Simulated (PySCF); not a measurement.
Geometry relaxation, with input and output: C$_{2}$H$_{9}$OSSi$_{2}$

C$_{2}$H$_{9}$OSSi$_{2}$, multiplicity 2, computed with PBE0-D3(BJ)/def2-SVP geometry optimisation, gas phase (PySCF 2.14.0).

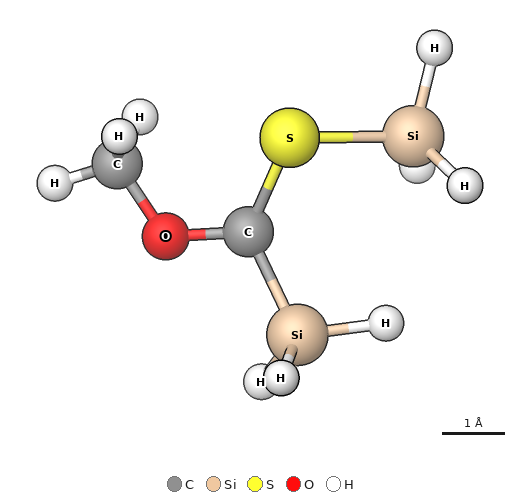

The starting structure (ball-and-stick view, seen on its broad side).

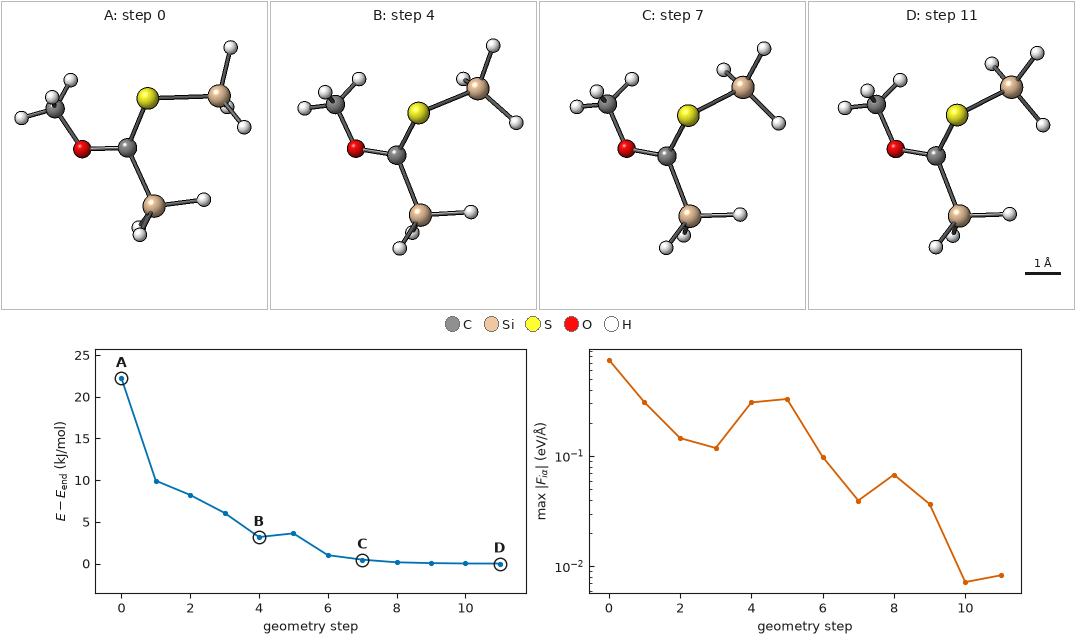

Frames of the relaxation (ball-and-stick view, seen at a tilt) above the curves, on which the letters mark them (steps are counted from 0).

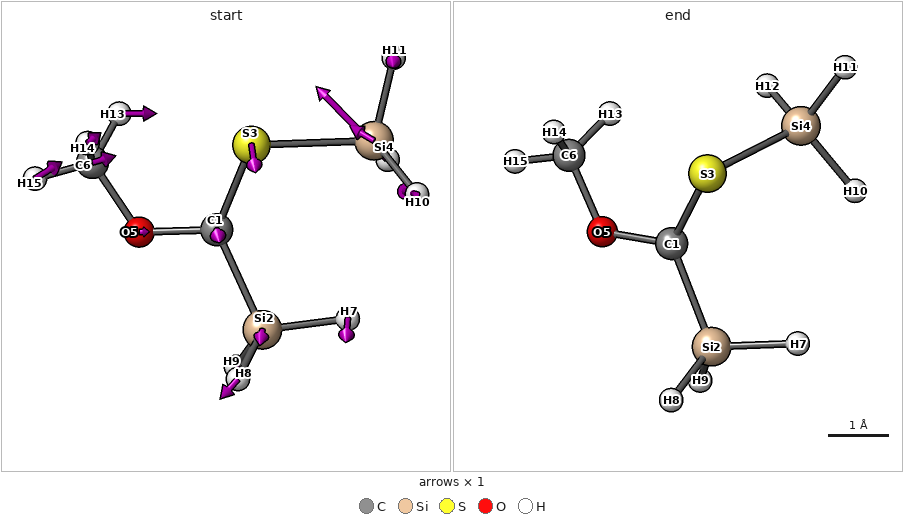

Before (left) and after (right) the relaxation, at one scale (ball-and-stick view, seen at a tilt). The pink arrows give the displacements, at true length. The atom that moves furthest after the best rigid fit is H12 (1.75 Å). Largest moves by element: H 1.75 Å, S 0.80 Å, Si 0.52 Å, C 0.45 Å, O 0.19 Å. Distances before and after: S3–Si4 2.113 → 2.158 Å, Si2–H7 1.454 → 1.492 Å, Si2–H9 1.463 → 1.494 Å, Si2–H8 1.473 → 1.499 Å. Among the angles that change: C1–S3–Si4 104.2° → 96.7°, C1–Si2–H9 103.6° → 109.6°, S3–Si4–H11 102.0° → 106.9°. Over 11 geometry steps the energy falls by 22.2 kJ/mol. The largest force component goes from 0.75 to 0.0083 eV/Å. (Atoms are counted from 1 in the order of the input.)

The input and output of the run follow.

The input
```
{"job": {"xc": "PBE0", "basis": "def2-SVP", "d3": "d3bj", "grid": 2, "kind": "geom", "shake": 0.01}, "charge": 0, "multiplicity": 2}
C      0.440129    -0.134948    -0.249880
Si     0.019599    -1.690452    -1.170473
S     -0.732537     1.133653     0.215466
Si    -2.300261     0.071692     1.154064
O      1.721887     0.240394    -0.424349
C      2.162356     1.500306     0.048610
H     -1.257947    -2.160855    -0.660211
H     -0.058907    -1.542713    -2.633511
H      1.113426    -2.599080    -0.826095
H     -3.222308    -0.449747     0.132764
H     -2.964917     1.134207     1.934813
H     -1.758302    -0.980230     1.994092
H      1.920036     1.632047     1.106920
H      1.669020     2.312752    -0.493830
H      3.237803     1.507602    -0.113708
```

The first line tells a small driver script what to run in PySCF; the rest is the geometry in Å.

Run as:
```bash
OMP_NUM_THREADS=1 python <driver script> task.json out
```

The program's output
```
step   0  E = -1132.98944282  max force = 0.014542
step   1  E = -1132.99412770  max force = 0.005977
step   2  E = -1132.99477878  max force = 0.002827
step   3  E = -1132.99559886  max force = 0.002301
step   4  E = -1132.99670030  max force = 0.005954
step   5  E = -1132.99653149  max force = 0.006397
step   6  E = -1132.99752642  max force = 0.001909
step   7  E = -1132.99773284  max force = 0.000769
step   8  E = -1132.99785348  max force = 0.001318
step   9  E = -1132.99789023  max force = 0.000713
step  10  E = -1132.99790807  max force = 0.000140
step  11  E = -1132.99791110  max force = 0.000161
optimisation converged
```

Trajectory as extended XYZ (Å, eV, eV/Å), 12 frames, from step=0 to step=11
```
15
Properties=species:S:1:pos:R:3:forces:R:3 step=0 energy=-30830.21308
C     0.4401   -0.1349   -0.2499   -0.4873   0.2537  -0.1237
Si    0.0196   -1.6905   -1.1705    0.4111   0.4842   0.3277
S    -0.7325    1.1337    0.2155    0.7478   0.3055  -0.3590
Si   -2.3003    0.0717    1.1541   -0.2080   0.3112  -0.2263
O     1.7219    0.2404   -0.4244    0.1785   0.3910   0.1650
C     2.1624    1.5003    0.0486   -0.2812  -0.5316  -0.0968
H    -1.2579   -2.1609   -0.6602   -0.7009  -0.3358   0.2111
H    -0.0589   -1.5427   -2.6335   -0.0486   0.0629  -0.4869
H     1.1134   -2.5991   -0.8261    0.3325  -0.5606   0.0008
H    -3.2223   -0.4497    0.1328   -0.3320  -0.2647  -0.1324
H    -2.9649    1.1342    1.9348   -0.2181   0.1218   0.1906
H    -1.7583   -0.9802    1.9941    0.1983  -0.5991   0.4742
H     1.9200    1.6321    1.1069    0.0783  -0.0395   0.3332
H     1.6690    2.3127   -0.4938    0.0232   0.2318  -0.2655
H     3.2378    1.5076   -0.1137    0.3062   0.1693  -0.0121
15
Properties=species:S:1:pos:R:3:forces:R:3 step=1 energy=-30830.34057
C     0.3942   -0.0834   -0.4065    0.3073   0.0118   0.1199
Si   -0.0019   -1.7065   -1.2114   -0.0412  -0.0263  -0.2573
S    -0.7642    1.1724    0.0280   -0.0762   0.0611  -0.0428
Si   -2.3367    0.0675    1.0008   -0.1169  -0.0285   0.0707
O     1.7137    0.2410   -0.4072   -0.1816  -0.1130  -0.0466
C     2.1559    1.4674    0.1125    0.0480   0.0936   0.0290
H    -1.3277   -2.1840   -0.7109    0.0008   0.0300   0.0001
H    -0.0969   -1.5749   -2.7077   -0.0058  -0.0624   0.0772
H     1.0461   -2.7215   -0.8951    0.0132   0.0449   0.0369
H    -3.2834   -0.5621    0.0322    0.0394   0.0265   0.0091
H    -3.0661    1.1106    1.7811   -0.0052  -0.0172  -0.0147
H    -1.7742   -0.9831    1.8962    0.0419   0.0251   0.0130
H     1.9025    1.5733    1.1818   -0.0037  -0.0082  -0.0306
H     1.7217    2.3217   -0.4370    0.0256  -0.0235   0.0216
H     3.2479    1.4809   -0.0094   -0.0457  -0.0141   0.0145
15
Properties=species:S:1:pos:R:3:forces:R:3 step=2 energy=-30830.35828
C     0.3817   -0.0869   -0.4484    0.1122  -0.0148   0.0671
Si    0.0002   -1.7064   -1.2759   -0.0180  -0.0062  -0.0914
S    -0.8063    1.1638   -0.0608    0.0219   0.0565  -0.0714
Si   -2.3155    0.0871    1.0412   -0.0051  -0.0210   0.0519
O     1.6984    0.2333   -0.4089   -0.1454  -0.0394  -0.0364
C     2.1326    1.4509    0.1410    0.0205   0.0455   0.0474
H    -1.3469   -2.1663   -0.8195    0.0005   0.0131   0.0081
H    -0.0382   -1.5987   -2.7720    0.0032  -0.0134   0.0108
H     1.0317   -2.7179   -0.9027    0.0136   0.0046   0.0163
H    -3.2440   -0.6661    0.1500    0.0072   0.0026   0.0003
H    -3.0796    1.1607    1.7409   -0.0094  -0.0046   0.0005
H    -1.6799   -0.8480    2.0130    0.0127   0.0044   0.0015
H     1.8386    1.5458    1.1999   -0.0123  -0.0003  -0.0103
H     1.7309    2.3165   -0.4132   -0.0008  -0.0164  -0.0011
H     3.2273    1.4517    0.0629   -0.0007  -0.0107   0.0068
15
Properties=species:S:1:pos:R:3:forces:R:3 step=3 energy=-30830.38060
C     0.3401   -0.1106   -0.5513   -0.1134   0.0130   0.0025
Si    0.0215   -1.7334   -1.4096   -0.0791   0.0235   0.1057
S    -0.8732    1.1451   -0.2520   -0.0615  -0.0457  -0.1047
Si   -2.2280    0.1663    1.1181    0.1060   0.0336   0.0052
O     1.6430    0.2081   -0.4143    0.1183   0.0400   0.0070
C     2.0316    1.4070    0.2124    0.0317  -0.0210   0.0300
H    -1.3605   -2.1758   -1.0531   -0.0032  -0.0127  -0.0037
H     0.1083   -1.6622   -2.9015    0.0270   0.0382  -0.0453
H     1.0198   -2.7309   -0.9228    0.0009  -0.0203  -0.0141
H    -3.1421   -0.7830    0.4250   -0.0036  -0.0488  -0.0104
H    -3.0338    1.2787    1.6996   -0.0194  -0.0005   0.0210
H    -1.4468   -0.5482    2.1688   -0.0248  -0.0029   0.0077
H     1.6345    1.4713    1.2385   -0.0071   0.0091   0.0048
H     1.6892    2.2899   -0.3513   -0.0011   0.0049  -0.0083
H     3.1277    1.3971    0.2410    0.0291  -0.0103   0.0024
15
Properties=species:S:1:pos:R:3:forces:R:3 step=4 energy=-30830.41057
C     0.2892   -0.1479   -0.6633   -0.3062  -0.0863  -0.1622
Si    0.0301   -1.7660   -1.5604   -0.0413   0.0220   0.2905
S    -0.9928    1.0685   -0.5083   -0.0207   0.0218  -0.0038
Si   -2.0797    0.2746    1.1896    0.1464   0.0898  -0.0970
O     1.5651    0.1806   -0.4106    0.2660   0.1086   0.0853
C     1.8908    1.3479    0.3126   -0.0598  -0.1071  -0.0441
H    -1.3862   -2.1796   -1.3266    0.0085  -0.0247  -0.0141
H     0.2626   -1.7168   -3.0346    0.0462   0.0744  -0.0791
H     0.9692   -2.7617   -0.9606   -0.0141  -0.0610  -0.0632
H    -2.8826   -0.9232    0.8216    0.0130  -0.0836  -0.0068
H    -3.0014    1.3673    1.6170   -0.0101   0.0047   0.0328
H    -1.1053   -0.0682    2.2662   -0.0468  -0.0024   0.0350
H     1.3781    1.3691    1.2868    0.0006   0.0040   0.0396
H     1.6178    2.2561   -0.2456   -0.0106   0.0345  -0.0262
H     2.9761    1.3187    0.4635    0.0289   0.0051   0.0133
15
Properties=species:S:1:pos:R:3:forces:R:3 step=5 energy=-30830.40598
C     0.2279   -0.2117   -0.7574   -0.3289  -0.1274  -0.2138
Si    0.0516   -1.8254   -1.6854   -0.0188   0.0211   0.2642
S    -1.1085    0.9585   -0.7146    0.0039   0.0349   0.1281
Si   -1.8877    0.4290    1.2378   -0.0052   0.0331  -0.1875
O     1.4696    0.1442   -0.4044    0.2843   0.1104   0.1350
C     1.6955    1.2749    0.4117   -0.0259  -0.0927  -0.0990
H    -1.3770   -2.2441   -1.5735    0.0133  -0.0245  -0.0079
H     0.4094   -1.7486   -3.1346    0.0367   0.0612  -0.0532
H     0.9456   -2.8286   -1.0289   -0.0147  -0.0392  -0.0655
H    -2.4824   -0.9377    1.2247    0.0357  -0.0387   0.0043
H    -2.9454    1.4302    1.5672    0.0079   0.0113   0.0241
H    -0.7729    0.4881    2.2281   -0.0742  -0.0152   0.0689
H     1.0951    1.2259    1.3335    0.0638   0.0023   0.0195
H     1.4474    2.2062   -0.1189   -0.0007   0.0355  -0.0286
H     2.7626    1.2586    0.6620    0.0228   0.0280   0.0115
15
Properties=species:S:1:pos:R:3:forces:R:3 step=6 energy=-30830.43305
C     0.2536   -0.1769   -0.7023   -0.0982  -0.0164  -0.0461
Si    0.0242   -1.7890   -1.6123    0.0006  -0.0198   0.0635
S    -1.0517    1.0239   -0.6190    0.0305   0.0410   0.0620
Si   -1.9817    0.3451    1.2132    0.0110  -0.0035  -0.0791
O     1.5208    0.1595   -0.4002    0.0624   0.0030   0.0487
C     1.8096    1.3125    0.3589   -0.0439  -0.0259  -0.0779
H    -1.4030   -2.1987   -1.4570    0.0073  -0.0099  -0.0009
H     0.3313   -1.6875   -3.0758    0.0089   0.0240   0.0064
H     0.9275   -2.8194   -1.0142   -0.0113  -0.0071  -0.0276
H    -2.6196   -0.9911    1.0258    0.0326  -0.0064  -0.0028
H    -3.0259    1.3545    1.5617    0.0040  -0.0018  -0.0021
H    -0.9578    0.2580    2.2948   -0.0018   0.0122   0.0238
H     1.2620    1.3127    1.3146   -0.0035  -0.0075   0.0209
H     1.5528    2.2297   -0.1947    0.0012   0.0060   0.0139
H     2.8889    1.2862    0.5539    0.0001   0.0120  -0.0028
15
Properties=species:S:1:pos:R:3:forces:R:3 step=7 energy=-30830.43867
C     0.2529   -0.1711   -0.6911   -0.0076  -0.0105   0.0047
Si    0.0061   -1.7815   -1.5967    0.0051  -0.0165  -0.0278
S    -1.0363    1.0450   -0.6061    0.0030   0.0395   0.0249
Si   -1.9752    0.3351    1.2051   -0.0057  -0.0197  -0.0158
O     1.5258    0.1554   -0.3949   -0.0098  -0.0225   0.0141
C     1.8194    1.3130    0.3527    0.0012   0.0086  -0.0212
H    -1.4226   -2.1846   -1.4414    0.0031  -0.0014   0.0018
H     0.3108   -1.6603   -3.0602   -0.0056  -0.0015   0.0137
H     0.9028   -2.8291   -1.0208   -0.0012   0.0061   0.0004
H    -2.5568   -1.0241    0.9997    0.0208   0.0063  -0.0043
H    -3.0591    1.3073    1.5381   -0.0027  -0.0046  -0.0072
H    -0.9758    0.2780    2.3124    0.0029   0.0168   0.0062
H     1.2831    1.3167    1.3156    0.0008  -0.0025   0.0036
H     1.5548    2.2278   -0.2017   -0.0008  -0.0044   0.0125
H     2.9010    1.2920    0.5367   -0.0035   0.0063  -0.0056
15
Properties=species:S:1:pos:R:3:forces:R:3 step=8 energy=-30830.44195
C     0.2462   -0.1650   -0.6809    0.0589  -0.0029   0.0347
Si   -0.0160   -1.7719   -1.5888    0.0095  -0.0014  -0.0678
S    -1.0290    1.0661   -0.5966   -0.0061   0.0239  -0.0103
Si   -1.9642    0.3282    1.2007   -0.0161  -0.0158   0.0378
O     1.5245    0.1503   -0.3906   -0.0415  -0.0298  -0.0077
C     1.8295    1.3087    0.3499    0.0211   0.0222   0.0104
H    -1.4455   -2.1699   -1.4319   -0.0020   0.0036   0.0003
H     0.2856   -1.6325   -3.0514   -0.0149  -0.0177   0.0099
H     0.8761   -2.8328   -1.0317    0.0061   0.0144   0.0179
H    -2.4410   -1.0709    0.9971    0.0014   0.0080  -0.0052
H    -3.1179    1.2307    1.4936   -0.0042  -0.0067  -0.0069
H    -0.9971    0.3523    2.3384    0.0024   0.0137  -0.0048
H     1.3137    1.3105    1.3245   -0.0012  -0.0042  -0.0042
H     1.5511    2.2234   -0.1973   -0.0047  -0.0043   0.0035
H     2.9148    1.2927    0.5123   -0.0086  -0.0031  -0.0075
15
Properties=species:S:1:pos:R:3:forces:R:3 step=9 energy=-30830.44295
C     0.2435   -0.1660   -0.6798    0.0353  -0.0031   0.0149
Si   -0.0191   -1.7697   -1.5950    0.0055   0.0046  -0.0367
S    -1.0306    1.0678   -0.5966   -0.0047   0.0057  -0.0132
Si   -1.9600    0.3319    1.2046   -0.0117  -0.0048   0.0305
O     1.5220    0.1473   -0.3914   -0.0229  -0.0179  -0.0077
C     1.8289    1.3035    0.3519    0.0177   0.0162   0.0121
H    -1.4479   -2.1700   -1.4370   -0.0024   0.0029  -0.0002
H     0.2801   -1.6280   -3.0573   -0.0107  -0.0113   0.0026
H     0.8756   -2.8289   -1.0389    0.0053   0.0088   0.0119
H    -2.3886   -1.0843    1.0167   -0.0026   0.0020  -0.0037
H    -3.1448    1.2015    1.4715   -0.0016  -0.0037  -0.0038
H    -1.0063    0.4064    2.3517   -0.0002   0.0064  -0.0029
H     1.3230    1.2965    1.3316    0.0011  -0.0018  -0.0022
H     1.5394    2.2195   -0.1872   -0.0037  -0.0028   0.0010
H     2.9158    1.2921    0.5024   -0.0043  -0.0012  -0.0027
15
Properties=species:S:1:pos:R:3:forces:R:3 step=10 energy=-30830.44344
C     0.2434   -0.1682   -0.6818    0.0016  -0.0001  -0.0072
Si   -0.0170   -1.7695   -1.6031    0.0019   0.0024   0.0032
S    -1.0345    1.0634   -0.5993    0.0016  -0.0047  -0.0032
Si   -1.9600    0.3373    1.2093   -0.0029   0.0030   0.0063
O     1.5212    0.1471   -0.3958    0.0010  -0.0004   0.0009
C     1.8279    1.2989    0.3550    0.0013   0.0035   0.0027
H    -1.4440   -2.1744   -1.4396   -0.0006   0.0001   0.0001
H     0.2748   -1.6300   -3.0665   -0.0034  -0.0007  -0.0021
H     0.8845   -2.8224   -1.0457    0.0016   0.0008  -0.0003
H    -2.3594   -1.0894    1.0385   -0.0005  -0.0015  -0.0003
H    -3.1639    1.1867    1.4543    0.0009   0.0005  -0.0010
H    -1.0155    0.4504    2.3608   -0.0023  -0.0010   0.0005
H     1.3328    1.2780    1.3401    0.0019  -0.0013   0.0006
H     1.5243    2.2172   -0.1719   -0.0018  -0.0004   0.0000
H     2.9163    1.2945    0.4929   -0.0003  -0.0003  -0.0004
15
Properties=species:S:1:pos:R:3:forces:R:3 step=11 energy=-30830.44352
C     0.2449   -0.1685   -0.6834   -0.0039   0.0011  -0.0073
Si   -0.0151   -1.7700   -1.6044    0.0001   0.0004   0.0083
S    -1.0350    1.0611   -0.6003    0.0016  -0.0040  -0.0004
Si   -1.9618    0.3389    1.2098   -0.0002   0.0032  -0.0022
O     1.5226    0.1490   -0.3996    0.0028   0.0020   0.0021
C     1.8281    1.2980    0.3563   -0.0015  -0.0001  -0.0003
H    -1.4406   -2.1779   -1.4352    0.0002  -0.0010   0.0006
H     0.2698   -1.6315   -3.0693   -0.0012   0.0018  -0.0018
H     0.8914   -2.8198   -1.0492    0.0007  -0.0008  -0.0028
H    -2.3575   -1.0894    1.0428    0.0006  -0.0016   0.0010
H    -3.1683    1.1863    1.4482    0.0012   0.0012  -0.0004
H    -1.0206    0.4589    2.3632   -0.0013  -0.0020   0.0014
H     1.3393    1.2683    1.3443    0.0011  -0.0010   0.0013
H     1.5163    2.2178   -0.1632   -0.0008  -0.0001   0.0003
H     2.9174    1.2982    0.4874    0.0007   0.0009   0.0002
```

Summary

- outcome: converged
- total energy: −1132.997911 hartree
- ⟨S²⟩: 0.755
- dipole moment: 1.77 D
- point group: C1
- hardware: 1 CPU thread, shared host
- wall time: 3.3 min
- peak memory: 0.79 GiB

Hardware used: one thread of Arm Neoverse V2. The machine was shared with other jobs.
